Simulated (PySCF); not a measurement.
C$_{5}$H$_{7}$FGeO (SMILES O=[C]1CC(F)=C[CH2][GeH2]1)

```xyz
15

O    -0.8095    2.5658   -0.7670
C    -0.4608    1.5337   -0.2646
C    -1.4299    0.5645    0.3899
C    -1.2051   -0.8197   -0.1288
F    -2.2994   -1.3717   -0.7050
C    -0.0729   -1.5070   -0.0816
C     1.1643   -0.9483    0.5436
Ge    1.4344    0.8821   -0.1918
H    -1.2206    0.5966    1.4653
H    -2.4623    0.8724    0.2135
H    -0.0423   -2.5001   -0.5037
H     1.0356   -0.8754    1.6280
H     2.0094   -1.6083    0.3655
H     2.2944    1.7517    0.6842
H     2.0602    0.8717   -1.5543
```

Geometry: GFN2-xTB.

Level of theory: wB97X-D/def2-SVPD, SCF density, gas phase (PySCF).

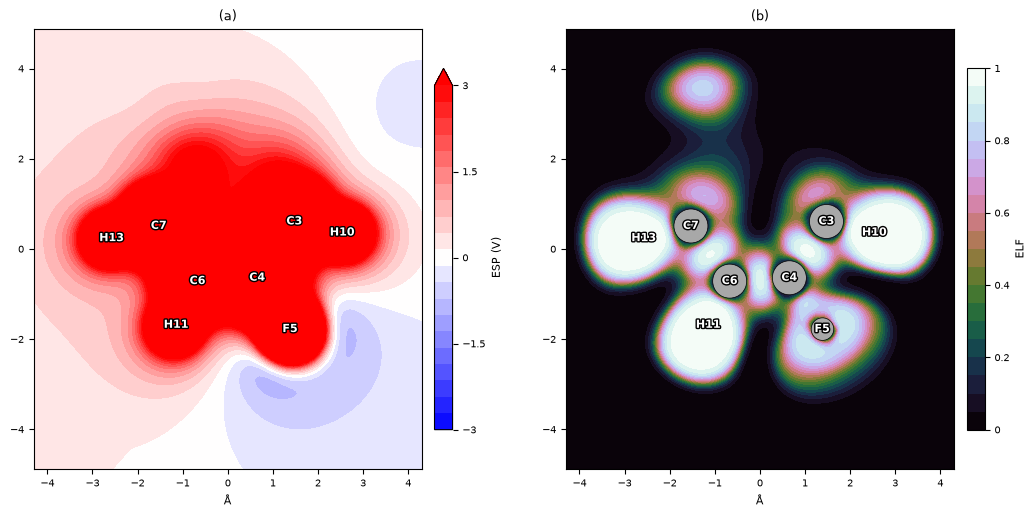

Figure 1. (a) molecular electrostatic potential; (b) electron localisation function on the plane of atoms C4, C6 and C7. Grey discs cover the atomic cores in the ELF map.

> Describe what can be read from this map.

- The plane passes through C, F and H nuclei.
- C–C (1.33 Å): the ELF peaks at about 0.90 between the atoms; a multiple bond.
- C–F (1.35 Å): the ELF peaks at about 0.85 between the atoms, as expected for a shared but strongly polarised pair.
- C–H (1.08 Å): the ELF climbs to about 1 towards the hydrogen, as it does in any bond to H: a covalent bond by its length.
- C–C (1.49 Å): the ELF peaks at about 0.95 between the atoms; localised, covalent bonding.
- The ELF also peaks beside F5, away from the bonds: lone-pair regions.
- In this plane, outside the dense part of the molecule, the potential is most negative (−0.8 V) near F5.

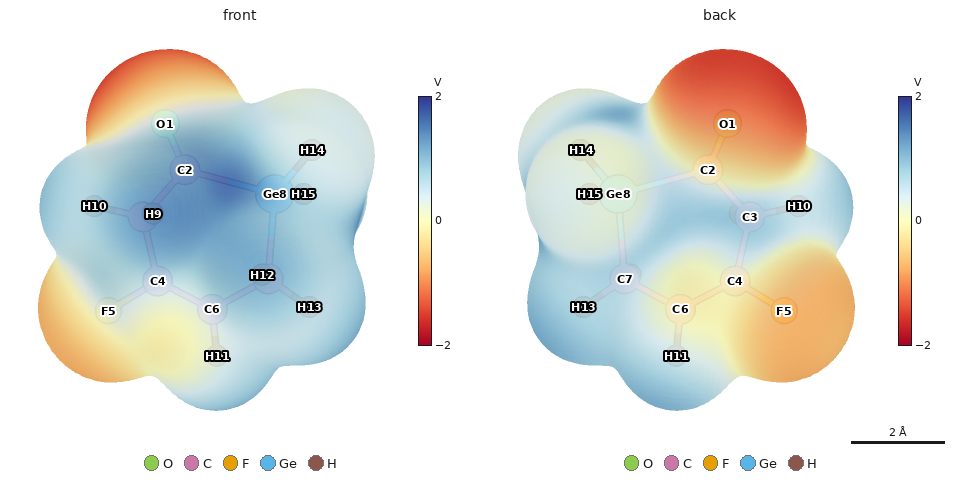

Figure 2. The electrostatic potential painted on the density surface at 0.002 e/bohr³, seen from the front and from behind; red is negative and blue positive.

> Which sites attract a positive test charge, and which a negative one?

A positive charge is drawn to the negative regions and a negative charge to the positive ones. The most negative region (about −1.5 V, or −35 kcal/mol for a unit charge) lies over O1, the most positive (about +1.6 V, or +37 kcal/mol for a unit charge) over Ge8. O1 is a likely acceptor of a hydrogen bond.

> What dipole moment does the calculation give?

Its dipole moment is 3.37 D.

The TDDFT wB97X-D/def2-SVPD run behind this (15 atoms in its input) took 90 s on one thread of Arm Neoverse V1, with a peak memory of 1 GiB. The host was shared with other jobs.
